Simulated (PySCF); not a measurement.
C4H9OPSi (SMILES C=CP([SiH3])C(C)=O)

```xyz
16

C     2.9104   -0.4348   -0.0402
C     1.6382   -0.7969   -0.1078
P     0.3265    0.2547   -0.7704
Si   -0.0364    1.5235    1.0474
C    -1.1088   -0.8578   -0.4642
C    -2.4290   -0.2991   -0.9162
O    -0.9749   -1.9621    0.0049
H     3.6661   -1.1010    0.3436
H     3.2469    0.5386   -0.3601
H     1.3054   -1.7832    0.1950
H    -0.3732    0.7659    2.2535
H    -1.1366    2.4251    0.6969
H     1.2074    2.2640    1.2509
H    -3.2352   -0.6783   -0.2917
H    -2.5993   -0.6384   -1.9386
H    -2.4151    0.7886   -0.9146
```

Geometry: GFN2-xTB.

Computed with PySCF, PBE0/pcSseg-1, SCF density, gas phase, non-relativistic.

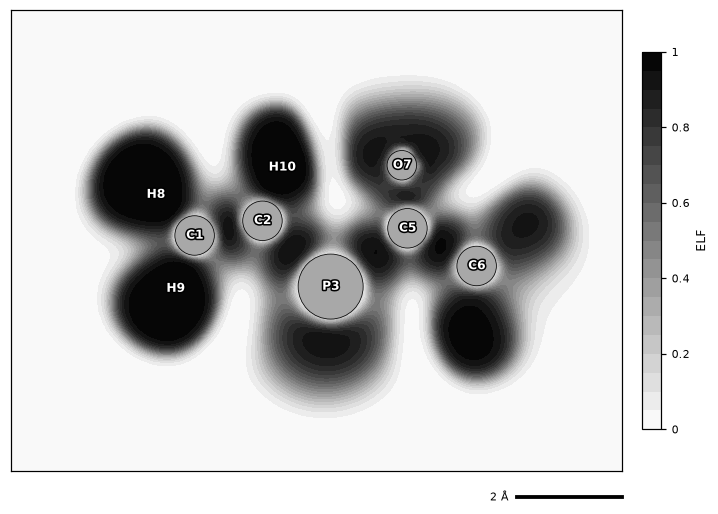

Figure 1. Electron localisation function on the plane of atoms C6, C5 and O7. Grey discs cover the atomic cores.

Q: Interpret the plot.

A: The section cuts through C, P, O and H sites.
C–O (1.21 Å): the ELF peaks at about 0.85 between the atoms (a short, multiple covalent bond).
C–C (1.32 Å): the ELF peaks at about 0.90 between the atoms (a multiple bond).
C–P (1.81 Å): the ELF peaks at about 0.95 between the atoms; localised, covalent bonding.
C–H (1.08 Å): the ELF climbs to about 1 towards the hydrogen, as it does in any bond to H; a covalent bond by its length.
C–C (1.50 Å): the ELF peaks at about 0.95 between the atoms (localised, covalent bonding).
The ELF also peaks beside P3 and O7, away from the bonds: lone-pair regions.

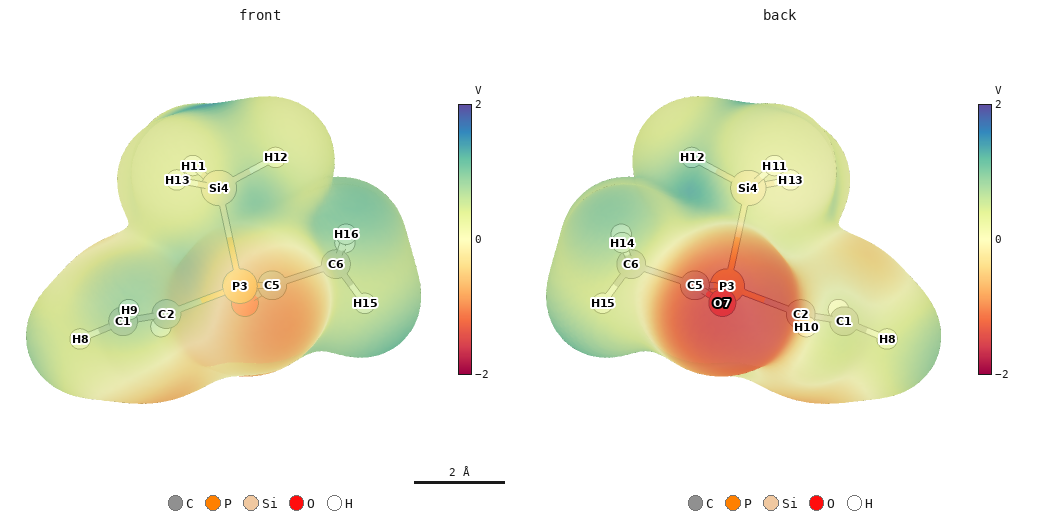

Figure 2. The electrostatic potential painted on the density surface at 0.002 e/bohr³, seen from the front and from behind; red is negative and blue positive.

Q: Which sites attract a positive test charge, and which a negative one?

A: A positive charge is drawn to the negative regions and a negative charge to the positive ones. The most negative region (about −1.5 V, or −35 kcal/mol for a unit charge) lies over O7, the most positive (about +1.3 V, or +30 kcal/mol for a unit charge) over Si4. O7 is a likely acceptor of a hydrogen bond.

Q: How polar is the molecule by this calculation?

A: Its dipole moment is 1.81 D.

Run time: a run of the PBE0/pcSseg-1 NMR shielding calculation behind this (16 atoms in its input) took 35 s of wall time on one thread of Intel Xeon Platinum 8488C, with a peak memory of 0.81 GiB. The host was shared with other jobs.
